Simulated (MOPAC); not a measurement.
# CH6ClNSi2 (SMILES [SiH3]/N=C(\[SiH3])Cl): a chain of runs, part 2 of 2

MOPAC 23.2.5. Earlier steps stand in the parts before.

### 5 Base: a transition-state search at MNDOD (run 4)

job.mop reads:

```
MNDOD GNORM=0.1 CYCLES=150 TS SINGLET AUX(PRECISION=9) THREADS=1
job CH6ClNSi2

Si    -1.608163 1     0.270926 1     0.939711 1
N      0.005681 1     1.051709 1     0.859633 1
C      0.953470 1     0.849941 1    -0.068101 1
Si     1.418042 1    -0.753094 1    -0.926882 1
Cl     1.917252 1     2.277571 1    -0.421077 1
H     -0.894256 1     1.909358 1     0.651217 1
H     -1.870905 1    -0.909223 1     0.202398 1
H     -2.178472 1     0.151556 1     2.221787 1
H      1.333894 1    -1.797881 1     0.020576 1
H      2.718341 1    -0.681835 1    -1.462239 1
H      0.487064 1    -1.014651 1    -1.959085 1
```

Launch:

```
$ mopac job.mop
```

job.out (excerpt; [...] marks lines left out):

```text
MOPAC v23.2.5
MNDOD CALCULATION RESULTS
[...]
 *  GNORM      - EXIT WHEN GRADIENT NORM DROPS BELOW 0.100
[...]
           Empirical Formula: C H6 N Si2 Cl  =    11 atoms
      MOLECULAR POINT GROUP   :   C1
[...]
 CYCLE:     1 TIME:   0.262 TIME LEFT:  2.00D  GRAD.:    26.231 HEAT:  93.81999
[...]
 CYCLE:    31 TIME:   0.008 TIME LEFT:  2.00D  GRAD.:     0.073 HEAT:  93.58191
[...]
     SCF FIELD WAS ACHIEVED
[...]
          FINAL HEAT OF FORMATION =         93.58191 KCAL/MOL =     391.54670 KJ/MOL
          COSMO AREA              =        163.54 SQUARE ANGSTROMS
          COSMO VOLUME            =        165.72 CUBIC ANGSTROMS
          GRADIENT NORM           =          0.07303          =       0.02202 PER ATOM
          IONIZATION POTENTIAL    =          8.144868 EV
          HOMO LUMO ENERGIES (EV) =         -8.145 -1.256
          NO. OF FILLED LEVELS    =         15
          MOLECULAR WEIGHT        =        123.6891         POINT GROUP:  C1
[...]
              NET ATOMIC CHARGES AND DIPOLE CONTRIBUTIONS
  ATOM NO.   TYPE          CHARGE      No. of ELECS.   s-Pop       p-Pop       d-Pop
    1         Si           0.809820        3.1902     1.18546     1.76350     0.24122
    2          N          -0.254426        5.2544     1.67453     3.57989
    3          C          -0.375073        4.3751     1.32948     3.04560
    4         Si           1.175345        2.8247     0.97497     1.62455     0.22514
    5         Cl          -0.071005        7.0710     1.94221     5.07943     0.04936
    6          H           0.073429        0.9266     0.92657
    7          H          -0.251479        1.2515     1.25148
    8          H          -0.231310        1.2313     1.23131
    9          H          -0.301787        1.3018     1.30179
   10          H          -0.281624        1.2816     1.28162
   11          H          -0.291890        1.2919     1.29189
 DIPOLE           X         Y         Z       TOTAL
 POINT-CHG.    -2.462    -0.350    -0.070     2.487
 HYBRID        -0.467    -0.556     0.385     0.822
 SUM           -2.928    -0.907     0.315     3.081
[...]
 * JOB ENDED NORMALLY *
[...]
```

Run time: 0.66 s. Hardware: 1 thread of Arm Neoverse N1, shared host.

The path in brief:

```
step  energy from the first frame kept (eV)  largest force (eV/Å)
   0                                 0.0000                0.7817
   2                                 0.0099                0.0920
   4                                 0.0040                0.1501
   6                                -0.0019                0.1174
   8                                -0.0069                0.0562
  10                                -0.0076                0.2226
  12                                -0.0093                0.0881
  14                                -0.0098                0.0432
  16                                -0.0102                0.0138
  18                                -0.0102                0.0601
  20                                -0.0101                0.0805
  22                                -0.0102                0.0677
  24                                -0.0102                0.0429
  26                                -0.0103                0.0194
  28                                -0.0103                0.0086
  30                                -0.0103                0.0016
```

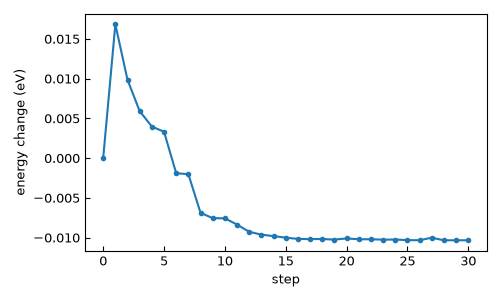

Energy along the run.

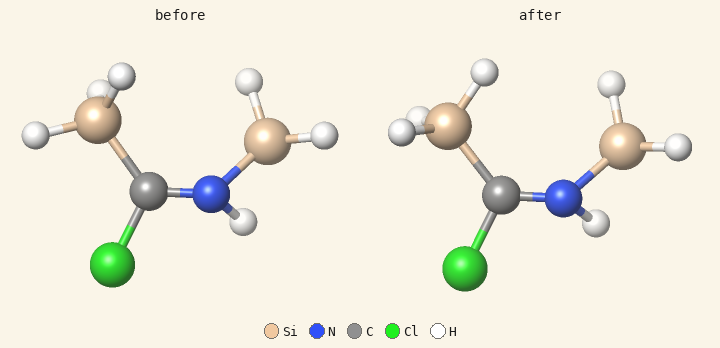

Before and after, at one scale.

After the run. Bond lengths: Si1–N2 1.788 Å, N2–C3 1.335 Å, C3–Si4 1.869 Å, C3–Cl5 1.763 Å, Si1–H7 1.414 Å, Si1–H8 1.409 Å, Si4–H9 1.416 Å, Si4–H10 1.408 Å, Si4–H11 1.411 Å. Some angles: Si1–N2–C3 129.7°, N2–C3–Si4 130.8°, N2–C3–Cl5 113.4°, Si4–C3–Cl5 115.7°, N2–Si1–H7 124.0°, N2–Si1–H8 114.5°, C3–Si4–H9 107.5°, C3–Si4–H10 110.3°, C3–Si4–H11 110.7°, H7–Si1–H8 109.1°. A long bond or contact: N2–H6 1.286 Å.

### 6 Base: the harmonic vibrations at MNDOD (run 5)

calc.mop reads:

```
MNDOD SINGLET FORCE THERMO AUX(PRECISION=6) T=10M THREADS=1
job CH6ClNSi2

Si    -1.595701 +1     0.255609 +1     1.050318 +1
N     -0.005266 +1     1.043704 +1     0.831778 +1
C      0.929471 +1     0.834399 +1    -0.097882 +1
Si     1.458243 +1    -0.734339 +1    -0.964780 +1
Cl     1.870725 +1     2.274700 +1    -0.480923 +1
H     -0.967361 +1     1.856869 +1     0.572993 +1
H     -1.970355 +1    -0.957342 +1     0.426560 +1
H     -2.073276 +1     0.259400 +1     2.376324 +1
H      0.720612 +1    -1.801892 +1    -0.399082 +1
H      2.836923 +1    -0.953813 +1    -0.779719 +1
H      1.170727 +1    -0.663528 +1    -2.344656 +1
```

Launch:

```
$ mopac calc.mop
```

calc.out (excerpt; [...] marks lines left out):

```text
MOPAC v23.2.5
MNDOD CALCULATION RESULTS
[...]
           Empirical Formula: C H6 N Si2 Cl  =    11 atoms
      MOLECULAR POINT GROUP   :   C1
[...]
 DIPOLE           X         Y         Z       TOTAL
 POINT-CHG.    -2.335    -0.167     0.841     2.487
 HYBRID        -0.707    -0.073    -0.412     0.822
 SUM           -3.042    -0.240     0.429     3.081
          GRADIENT NORM =   0.11530
[...]
         ENERGY IS NOT MEANINGFULL. ZERO POINT ENERGY PRINTED
[...]
 FREQUENCY         -1818.03         N  2 -- H  6         -54.4% (-96.2%)     56.6%
[...]
 FREQUENCY            80.36         Si 4 -- H 11         +28.4% (563.0%)      2.2%
[...]
 FREQUENCY          2384.32         Si 4 -- H  9         +75.4% ( 87.6%)     99.7%
[...]
 FREQUENCY          2394.89         Si 4 -- H 11         +48.4% ( 69.8%)     99.4%
[...]
 FREQUENCY          2397.36         Si 1 -- H  8         +58.2% ( 76.6%)    100.0%
[...]
 FREQUENCY          2411.49         Si 4 -- H 10         +80.4% ( 88.9%)     99.9%
[...]
           FORCE CONSTANT IN CARTESIAN COORDINATES (Millidynes/A)
    ATOM   CHEMICAL       X               Y               Z
   NUMBER   SYMBOL  FORCE CONSTANT  FORCE CONSTANT  FORCE CONSTANT
      1      Si        5.714507        4.764136        1.846908
      2       N        7.356330        6.145125        1.065531
      3       C        7.710118        9.091517        3.013006
      4      Si        5.621692        5.453237        5.400077
      5      Cl        4.188482        0.636750        1.304052
      6       H       -1.139101        0.639675        1.447799
      7       H        1.230112        2.199433        0.312357
      8       H        0.887082        2.336160        0.659821
      9       H        2.444869        0.430195        1.238745
     10       H        2.213164        0.474872        1.450284
[...]
 * JOB ENDED NORMALLY *
[...]
```

Wall time 0.77 s (1 thread of Arm Neoverse N1, shared host).

### 7 Base: a reaction path at MNDOD (path step 0.2 angstrom) (run 6)

run.mop reads:

```
MNDOD CYCLES=60 IRC=1* X-PRIORITY=0.2 AUX(PRECISION=9) THREADS=1
CH6ClNSi2 irc

Si    -1.595701 1     0.255609 1     1.050318 1
N     -0.005266 1     1.043704 1     0.831778 1
C      0.929471 1     0.834399 1    -0.097882 1
Si     1.458243 1    -0.734339 1    -0.964780 1
Cl     1.870725 1     2.274700 1    -0.480923 1
H     -0.967361 1     1.856869 1     0.572993 1
H     -1.970355 1    -0.957342 1     0.426560 1
H     -2.073276 1     0.259400 1     2.376324 1
H      0.720612 1    -1.801892 1    -0.399082 1
H      2.836923 1    -0.953813 1    -0.779719 1
H      1.170727 1    -0.663528 1    -2.344656 1
```

Launch:

```
$ mopac run.mop
```

run.out (excerpt; [...] marks lines left out):

```text
MOPAC v23.2.5
MNDOD CALCULATION RESULTS
[...]
          CARTESIAN COORDINATES
    NO.       ATOM           X           Y           Z
     1        Si         -1.5957      0.2556      1.0503
     2         N         -0.0053      1.0437      0.8318
     3         C          0.9295      0.8344     -0.0979
     4        Si          1.4582     -0.7343     -0.9648
     5        Cl          1.8707      2.2747     -0.4809
     6         H         -0.9674      1.8569      0.5730
     7         H         -1.9704     -0.9573      0.4266
     8         H         -2.0733      0.2594      2.3763
     9         H          0.7206     -1.8019     -0.3991
    10         H          2.8369     -0.9538     -0.7797
    11         H          1.1707     -0.6635     -2.3447
           Empirical Formula: C H6 N Si2 Cl  =    11 atoms
      MOLECULAR POINT GROUP   :   C1
[...]
 DIPOLE           X         Y         Z       TOTAL
 POINT-CHG.    -2.335    -0.167     0.841     2.488
 HYBRID        -0.707    -0.073    -0.412     0.822
 SUM           -3.042    -0.240     0.429     3.082
          GRADIENT NORM =   0.14561
[...]
     POINT   POTENTIAL  +  ENERGY LOST   =   TOTAL      ERROR    REF%   MOVEMENT
       1      93.58191      0.00000         93.58191   0.00000     1   %  0.0000
[...]
     POINT   POTENTIAL  +  ENERGY LOST   =   TOTAL      ERROR    REF%   MOVEMENT
       1      93.58191      0.00000         93.58191   0.00000     1   %  0.0000
[...]
 * JOB ENDED NORMALLY *
[...]
```

It took 50 s on 1 thread of Arm Neoverse N1, shared host.

Steps, from the record of the run:

```
step  energy from the first frame kept (eV)
   0                                 0.0000
   4                                 0.0048
   8                                 0.0127
  12                                 0.0227
  16                                 0.0342
  20                                 0.0752
  24                                 0.3142
  28                                 1.1706
  32                                 0.9977
  36                                -0.9686
  40                                -1.7127
  44                                -1.8715
  48                                -1.9559
  52                                -1.9986
  56                                -2.0126
  60                                -2.0183
  64                                -2.0215
  68                                -2.0234
  72                                -2.0271
  76                                -2.0348
  80                                -2.0487
  84                                -2.0676
  88                                -2.0883
  89                                -2.0932
```

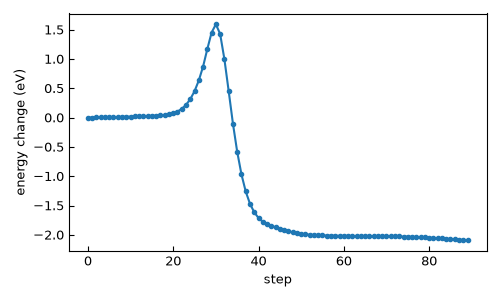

Energy along the run.

### 8 Summary of results

What follows sums up all 2 parts.

| quantity | value |
| --- | --- |
| run 1, MNDOD: dipole moment | 1.47 D |
| run 1, MNDOD: HOMO energy | -10.78 eV |
| run 1, MNDOD: LUMO energy | -0.41 eV |
| run 1, MNDOD: HOMO–LUMO gap | 10.38 eV |
| run 1, MNDOD: heat of formation | 8.0 kcal/mol |
| base, run 2: dipole moment | 1.24 D |
| base, run 2: HOMO energy | -7.47 eV |
| base, run 2: LUMO energy | -1.47 eV |
| base, run 2: HOMO–LUMO gap | 6.00 eV |
| base, run 2: heat of formation | 56.8 kcal/mol |
| run 3, MNDOD: dipole moment | 2.62 D |
| run 3, MNDOD: HOMO energy | -8.02 eV |
| run 3, MNDOD: LUMO energy | -1.38 eV |
| run 3, MNDOD: HOMO–LUMO gap | 6.64 eV |
| run 3, MNDOD: heat of formation | 93.8 kcal/mol |
| base, run 4: dipole moment | 3.08 D |
| base, run 4: HOMO energy | -8.14 eV |
| base, run 4: LUMO energy | -1.26 eV |
| base, run 4: HOMO–LUMO gap | 6.89 eV |
| base, run 4: heat of formation | 93.6 kcal/mol |
| base, run 5: heat of formation | 93.6 kcal/mol |
| base, run 5: lowest harmonic wavenumber | 1818i cm⁻¹ (imaginary) |
| base, run 5: highest harmonic wavenumber | 2411 cm⁻¹ |
| base, run 6: heat of formation | 93.6 kcal/mol |

What this shows: The optimisation (run 1, MNDOD) took 88 steps and changed the energy by -0.937 eV. The optimisation (base, run 2) took 83 steps and changed the energy by -1.916 eV. 1 mode is imaginary (lowest 1818i cm⁻¹): a first-order saddle point.
